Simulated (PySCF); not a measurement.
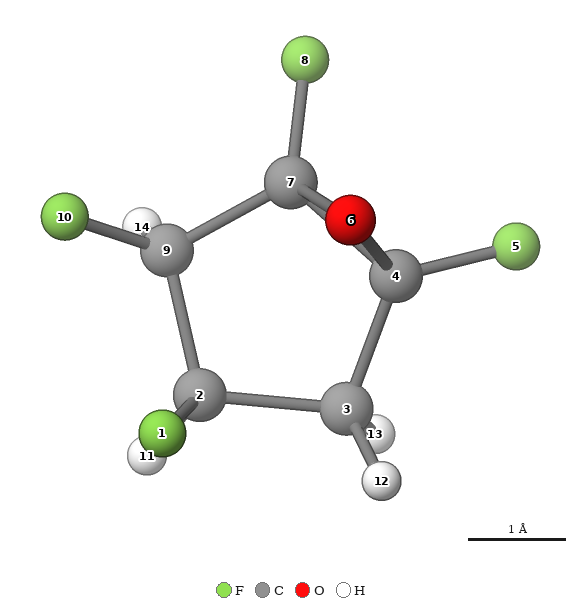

*The structure (ball-and-stick view, seen on its broad side; atoms are numbered from 1 in the order of the input).*

Bond lengths as drawn: C–C 1.47 to 1.56 Å, C–F 1.34 to 1.37 Å, C–H 1.09 to 1.10 Å and C–O 1.39 Å.

C₅H₄F₄O: excited-state calculation

The run: excited-state calculation of C₅H₄F₄O. Method and program: TDDFT PBE0/def2-SVPD, vertical, gas phase, core orbitals frozen in the response (PySCF 2.14.0).

The geometry comes from this level: GFN2-xTB. It belongs to a series of runs on one base structure; here: PBE0/def2-SVPD; 3 states.

## Input
```
{"job": {"kind": "uv", "xc": "PBE0", "basis": "def2-SVPD", "nstates": 3, "ntriplets": 0, "tda": false}, "charge": 0, "multiplicity": 1}
F     -1.145041     0.499939     1.740374
C     -1.108424     0.285723     0.392538
C     -0.625585    -1.149599     0.116093
C      0.858910    -0.986594    -0.120982
F      1.507317    -1.983843    -0.743383
O      1.569507    -0.265091     0.824942
C      1.198122     0.426991    -0.317170
F      2.176925     0.846614    -1.134141
C     -0.071765     1.255569    -0.244709
F      0.052065     2.390430     0.494449
H     -2.123167     0.476012     0.027785
H     -0.835523    -1.787016     0.975656
H     -1.090573    -1.569691    -0.774998
H     -0.363445     1.560083    -1.258621
```

The first line tells a small driver script what to run in PySCF; the rest is the geometry in Å.

Command:
```bash
OMP_NUM_THREADS=1 python <driver script> task.json out
```

## Log
```
coarse grid: 13344 points
cycle   1  E = -666.0824673886  dE =  1.881e+00  |g| = 9.739e-01  |ddm| = 5.454e+00
cycle   2  E = -665.8137023131  dE =  2.688e-01  |g| = 1.603e+00  |ddm| = 3.336e+00
cycle   3  E = -666.2491415953  dE = -4.354e-01  |g| = 1.059e-01  |ddm| = 2.320e+00
cycle   4  E = -666.2506948103  dE = -1.553e-03  |g| = 5.970e-02  |ddm| = 2.650e-01
cycle   5  E = -666.2513391926  dE = -6.444e-04  |g| = 1.683e-02  |ddm| = 8.850e-02
cycle   6  E = -666.2513851029  dE = -4.591e-05  |g| = 4.899e-03  |ddm| = 3.048e-02
cycle   7  E = -666.2513899843  dE = -4.881e-06  |g| = 6.333e-04  |ddm| = 7.388e-03
final grid: 135152 points
cycle   8  E = -666.3489438529  dE = -5.116e-05  |g| = 1.098e-02  |ddm| = 1.350e-01
cycle   9  E = -666.3489091929  dE =  3.466e-05  |g| = 1.786e-02  |ddm| = 3.731e-02
cycle  10  E = -666.3489662961  dE = -5.710e-05  |g| = 9.144e-04  |ddm| = 2.304e-02
cycle  11  E = -666.3489664519  dE = -1.558e-07  |g| = 4.157e-04  |ddm| = 2.045e-03
cycle  12  E = -666.3489664812  dE = -2.934e-08  |g| = 1.333e-04  |ddm| = 6.929e-04
cycle  13  E = -666.3489664841  dE = -2.926e-09  |g| = 2.943e-05  |ddm| = 1.794e-04
cycle  14  E = -666.3489664843  dE = -1.655e-10  |g| = 5.972e-06  |ddm| = 7.390e-05
```

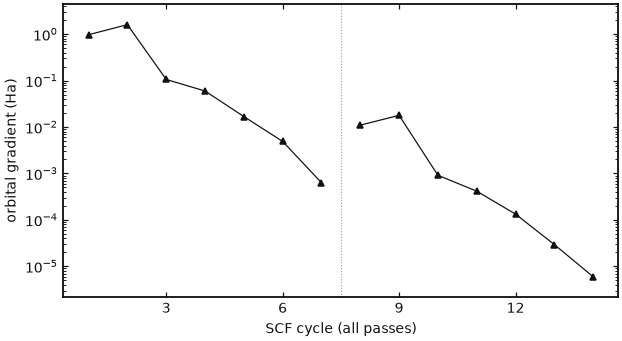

*Convergence of the self-consistent field: orbital gradient against the SCF cycle. The dotted line marks the change from a coarse to the final integration grid.*

The first 7 cycles use a coarse grid, the final grid takes over at cycle 8, and the field converges after 14 cycles in all.

```
converged SCF energy = -666.3489664843

Static polarisability (au): isotropic 59.465, principal 52.974 61.091 64.330

Singlet excitations
state   eV       nm        f      main configurations
  1   7.6274    162.6   0.01054   H->L 0.88, H->L+1 0.09
  2   7.9890    155.2   0.00390   H->L+1 0.80, H->L+2 0.11
  3   8.2436    150.4   0.00247   H->L+2 0.84, H->L+1 0.08
```

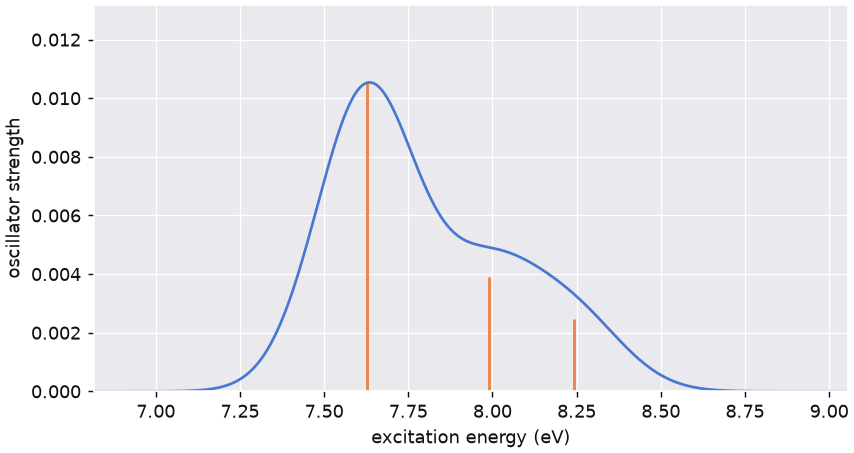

*Computed excitations as sticks (degenerate states added up, dark ones marked on the axis), with a Gaussian envelope of 0.35 eV full width at half maximum, scaled to the tallest.*

Of the 3 states the lowest lies at 7.63 eV (f = 0.011); the strongest line is at 7.63 eV, or 163 nm (f = 0.011).

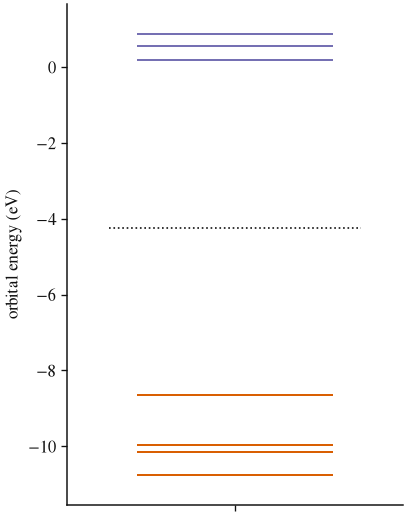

*Orbital energies near the frontier; the dotted line parts filled from empty levels, and levels within 0.02 eV of each other stand side by side.*

Highest filled −8.65 eV, lowest empty 0.18 eV, 8.83 eV apart.

## Summary

| quantity | value |
| --- | --- |
| outcome | converged |
| total energy | −666.348966 hartree |
| HOMO | −8.65 eV |
| LUMO | 0.18 eV |
| dipole moment | 4.08 D |
| mean polarisability | 59.47 a.u. |
| lowest excitation | 7.63 eV |
| hardware | 1 CPU thread, shared host |
| wall time | 53 s |
| peak memory | 0.93 GiB |

## Remarks

Settings chosen away from the usual ones: PBE0/def2-SVPD; 3 states.

Hardware: one thread of Intel Xeon Platinum 8259CL. The machine was shared with other jobs.
